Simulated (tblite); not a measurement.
**GFN1-xTB run of C4H3F (SMILES C#C/C=C/F)**

Aim: the energy difference between two shapes of C4H3F at GFN1-xTB, from 2 runs. Input form: a Python script.

The results are computed with tblite 0.8.0.

13 further runs of the same task are left out: 13 set aside as unsound or not needed.

### 1 The structure to begin with

C4H3F has 8 atoms, charge 0, and is taken as a singlet. SMILES: `C#C/C=C/F`. The shape was relaxed beforehand at GFN1-xTB.

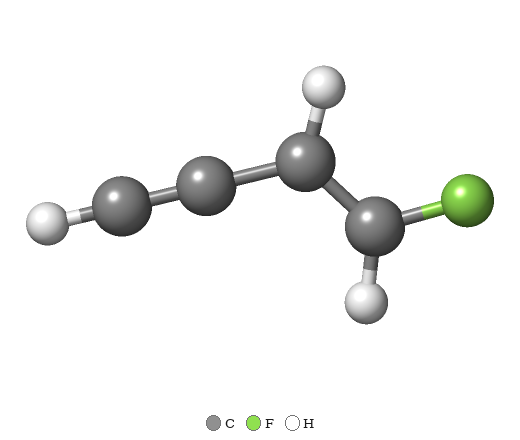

The structure, seen from a chosen angle (carbon grey, fluorine green, hydrogen white).

### 2 Vibrational wavenumbers at GFN1-xTB

Input file molecule.xyz:

```xyz
8

C     -0.944328     1.693442     0.920051
C     -0.216092     0.837932     0.489281
C      0.642053    -0.167877    -0.017080
C      0.192860    -1.203191    -0.718255
F      1.036050    -2.125365    -1.175084
H     -1.578188     2.448509     1.301467
H      1.702937    -0.069155     0.187187
H     -0.835291    -1.414295    -0.987557
```

Input file xtb_job.py:

```python
# GFN1-xTB harmonic vibrations
import json
import numpy as np
from tblite.interface import Calculator
from tblite.interface import symbols_to_numbers
from ase.data import atomic_masses

symbols = list(map(str, np.loadtxt("molecule.xyz", skiprows=2, usecols=0, dtype=str, ndmin=1)))
numbers = np.array(symbols_to_numbers(symbols))
positions = np.loadtxt("molecule.xyz", skiprows=2, usecols=(1, 2, 3), ndmin=2) / 0.52917721

calc = Calculator("GFN1-xTB", numbers, positions, charge=0, uhf=0)
calc.set("verbosity", 0)
calc.set("accuracy", 0.01)
res = calc.singlepoint()
h = 0.005  # bohr
n = positions.size
H, D = np.zeros((n, n)), np.zeros((n, 3))
for a in range(n):
    g, d = [], []
    for sign in (1, -1):
        x = positions.ravel().copy()
        x[a] += sign * h
        calc.update(x.reshape(-1, 3))
        y = calc.singlepoint()
        g.append(y.get('gradient').ravel())
        d.append(y.get('dipole'))
    H[a], D[a] = (g[0] - g[1]) / (2 * h), (d[0] - d[1]) / (2 * h)
mass = np.repeat(atomic_masses[numbers], 3)
H = (H + H.T) / 2 / np.sqrt(np.outer(mass, mass))
# project out translations and rotations
com = positions - atomic_masses[numbers] @ positions / atomic_masses[numbers].sum()
T = [np.tile(v, len(numbers)) for v in np.eye(3)] + [np.cross(com, v).ravel() for v in np.eye(3)]
U, sv, _ = np.linalg.svd((np.array(T) * np.sqrt(mass)).T)
Q = U[:, (sv > 1e-3 * sv.max()).sum():]
w, V = np.linalg.eigh(Q.T @ H @ Q)
freq = np.sign(w) * np.sqrt(np.abs(w)) * 5140.487
inten = (((Q @ V).T / np.sqrt(mass)) @ D) ** 2
inten = inten.sum(axis=1) * 974.88
print(f"E = {res.get('energy'):.8f} Eh, max gradient {np.abs(res.get('gradient')).max():.2e} Eh/bohr")
print("mode   frequency/cm^-1   IR/(km/mol)")
for i, (v, s) in enumerate(zip(freq, inten), 1):
    print(f"{i:4d} {v:14.2f} {s:14.3f}")
zpe = freq[freq > 0].sum() / 2 / 219474.63
print(f"imaginary modes: {(freq < -10).sum()}, zero-point energy {zpe:.6f} Eh = {zpe * 2625.4996:.4f} kJ/mol")
out = {k: np.asarray(res.get(k)).tolist() for k in ("energy", "gradient", "charges", "dipole", "orbital-energies", "orbital-occupations")}
out.update(symbols=symbols, positions=(positions * 0.529177210903).tolist(), frequencies=freq.tolist(), intensities=inten.tolist(), zpe=zpe)
json.dump(out, open("results.json", "w"))
```

Command:

```sh
$ python xtb_job.py
```

Log:

```text
E = -15.10975239 Eh, max gradient 6.27e-06 Eh/bohr
mode   frequency/cm^-1   IR/(km/mol)
   1         150.57          0.659
   2         171.42          2.115
   3         375.49          3.607
   4         418.72          0.151
   5         499.51          9.574
   6         629.68         27.532
   7         659.46         19.971
   8         719.98          1.032
   9         935.01         32.572
  10        1023.66          7.166
  11        1143.85        201.667
  12        1212.59          6.179
  13        1249.97          6.683
  14        1680.06        129.278
  15        2259.23          6.791
  16        3099.30          2.120
  17        3112.29         13.857
  18        3378.06         14.167
imaginary modes: 0, zero-point energy 0.051757 Eh = 135.8890 kJ/mol
```

Run time: 0.33 s. Hardware: 1 thread of Intel Xeon at 2.70GHz, shared host.

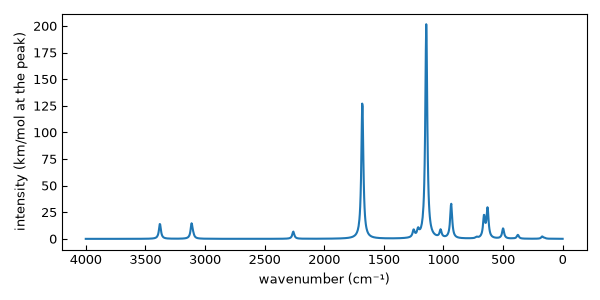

Harmonic infrared spectrum, unscaled, lines broadened by 10 cm⁻¹.

### 3 The distorted shape: energy and gradient at GFN1-xTB

Input file xtb_job.py:

```python
import json
import numpy as np
from tblite.interface import Calculator

symbols = ["C", "C", "C", "C", "F", "H", "H", "H"]
numbers = np.array([6, 6, 6, 6, 9, 1, 1, 1])
positions = np.array([  # bohr
    [-1.173864, 2.493681, 1.379995],
    [0.154897, 0.854154, 0.546342],
    [1.790587, -1.021852, -0.393059],
    [0.965968, -2.983690, -1.718003],
    [2.558496, -4.749035, -2.593570],
    [-2.951922, 4.617414, 2.460045],
    [3.781130, -0.801473, 0.013289],
    [-0.976595, -3.364451, -2.215076],
])

tb = Calculator("GFN1-xTB", numbers, positions, charge=0, uhf=0)
tb.set("verbosity", 0)
tb.set("accuracy", 0.1)
tb.add("spin-polarization", 1.0)
result = tb.singlepoint()

print(f"Total energy: {result.get('energy') * 27.211386:.8f} eV")
eps = np.atleast_2d(result.get("orbital-energies")) * 27.211386
occ = np.atleast_2d(result.get("orbital-occupations"))
filled = occ.sum(axis=0) if eps.shape[0] == 1 else occ[0]
homo = np.nonzero(filled > 0.5)[0].max()
print("  MO   occupation   energy/eV")
for i in range(max(0, homo - 4), min(eps.shape[1], homo + 5)):
    print(f"{i + 1:4d} {filled[i]:10.4f} {eps[0, i]:12.4f}")
mu = result.get("dipole") * 2.541746
print(f"dipole: {np.linalg.norm(mu):.4f} D, components " + " ".join(f"{c:.4f}" for c in mu))
q = result.get("charges")
g = result.get("gradient")
print("atom     charge      dE/dx        dE/dy        dE/dz   (Eh/bohr)")
for i, s in enumerate(symbols):
    print(f"{s:<2}{i + 1:<3} {q[i]:9.4f} {g[i, 0]:12.7f} {g[i, 1]:12.7f} {g[i, 2]:12.7f}")
print(f"gradient norm {np.linalg.norm(g):.6f} Eh/bohr")
out = {k: np.asarray(result.get(k)).tolist() for k in ("energy", "gradient", "charges", "dipole", "orbital-energies", "orbital-occupations")}
out.update(symbols=symbols, positions=(positions * 0.529177210903).tolist())
json.dump(out, open("results.json", "w"))
```

Command:

```sh
$ python xtb_job.py
```

Log:

```text
Total energy: -409.00188646 eV
  MO   occupation   energy/eV
   9     1.0000     -13.9751
  10     1.0000     -13.8422
  11     1.0000     -13.6247
  12     1.0000     -12.5039
  13     1.0000     -11.7978
  14     0.0000      -7.6528
  15     0.0000      -6.7919
  16     0.0000      -5.4736
  17     0.0000      -3.9408
dipole: 1.5589 D, components -1.0351 1.0479 0.5105
atom     charge      dE/dx        dE/dy        dE/dz   (Eh/bohr)
C 1     -0.0822    0.0627676   -0.0740029   -0.0375696
C 2     -0.0177    0.0034945   -0.0052777   -0.0027979
C 3     -0.0494   -0.0044028    0.0041919    0.0020005
C 4      0.2235   -0.0034260    0.0055384    0.0029079
F 5     -0.2421    0.0043588   -0.0062752   -0.0032790
H 6      0.0636   -0.0619233    0.0739573    0.0376425
H 7      0.0639   -0.0026692    0.0002043   -0.0002104
H 8      0.0405    0.0018005    0.0016639    0.0013059
gradient norm 0.147555 Eh/bohr
```

It took 0.2 s on 1 thread of Intel Xeon at 2.70GHz, shared host.

### 4 Results

Level: GFN1-xTB.

| quantity | value |
| --- | --- |
| first shape: total energy | -15.10975 Eh |
| first shape: dipole moment | 1.28 D |
| first shape: HOMO energy | -11.82 eV |
| first shape: LUMO energy | -7.67 eV |
| first shape: HOMO–LUMO gap | 4.15 eV |
| first shape: largest force on an atom | 0.000 eV/Å |
| first shape: lowest harmonic wavenumber | 151 cm⁻¹ |
| first shape: highest harmonic wavenumber | 3378 cm⁻¹ |
| first shape: zero-point energy | 135.9 kJ/mol |
| distorted shape: total energy | -15.03054 Eh |
| distorted shape: dipole moment | 1.56 D |
| distorted shape: HOMO energy | -11.80 eV |
| distorted shape: LUMO energy | -7.65 eV |
| distorted shape: HOMO–LUMO gap | 4.14 eV |
| distorted shape: largest force on an atom | 5.351 eV/Å |
| energy change with the atoms displaced | 2.155 eV |

With the atoms displaced the energy rises by 2.16 eV (208 kJ/mol). All 18 modes (first shape) are real, so the shape is a minimum at this level. Mulliken charges (first shape) run from -0.24 on F5 to +0.23 on C4.
